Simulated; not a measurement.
Geometry optimisation.

```
crystal:
  lattice:
    - [0.0, 7.78149822, 0.0]
    - [7.78149822, 0.0, 0.0]
    - [3.89074911, 3.89074911, -7.90108944]
  atoms:
    - { symbol: Ag, position: [0.75, 0.25, 0.5] }
    - { symbol: Ag, position: [0.25, 0.75, 0.5] }
    - { symbol: Ag, position: [0.5, 0.5, 0.0] }
    - { symbol: Nb, position: [0.0, 0.0, 0.0] }
  symmetry: { tolerance: 0.0003 }
kpoints:
  mp_grid: { grid: [5, 5, 5], shift: [0, 0, 0] }
magnetization:
  spin_polarized: false
scf:
  occupations: { method: fermi_dirac }
  max_iter: 60
hamiltonian:
  pseudopotentials: { kind: paw }
  xc: r2scan
  hubbard:
    projectors: all-electron-ortho-atomic
    sites: [{ species: Nb, l: d, u_eff: 2.89 }]
basis:
  ecutwfc: 500
output:
  forces: true
  stress: true
  eigenvalues: true
relax:
  max_steps: 40
  cell: {}
```

Run as:
```bash
dft run input.yaml --threads 1 --pin off --max-ram 2560MiB --backend cpu --events-out ev --progress --plain --runs-dir out
```

How does the optimisation go?

The optimisation met its thresholds at geometry 16, counting the start as the first. The energy fell by about 3500 meV/atom from the first step to the last. All forces vanish by symmetry, so only the cell moves. The volume shrinks from 119.6 to 17.6 Å³ per atom (−85 %).

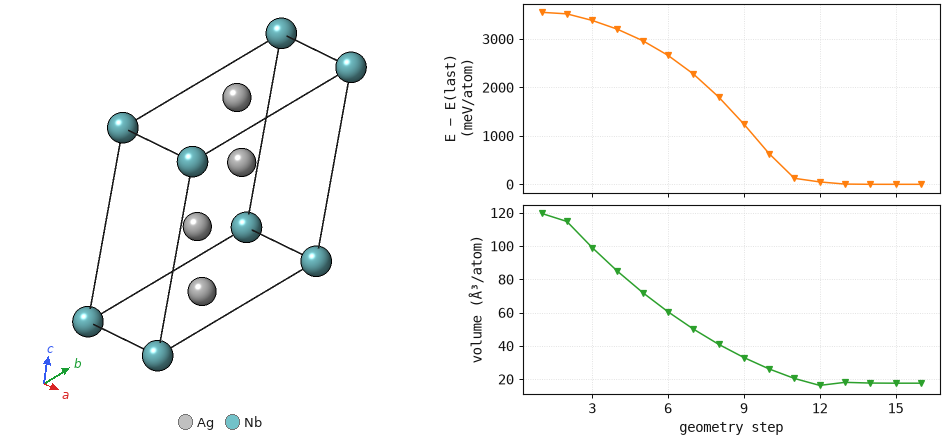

Beside the plot: the structure at the start.

History of the run, step by step. Atoms and cell relax. A closing SCF on a freshly chosen basis isn't drawn.

Is anything amiss with this input?

Yes: a lattice typed in bohr (crystal.lattice set to [[0.0, 7.78149822, 0.0], [7.78149822, 0.0, 0.0], [3.89074911, 3.89074911, -7.90108944]]).

Run time: the run behind this (4 atoms in its input) took 7.5 min of wall time on one thread of AMD EPYC 9R45 (Zen 5). The host was shared with other jobs. The program was a development build.
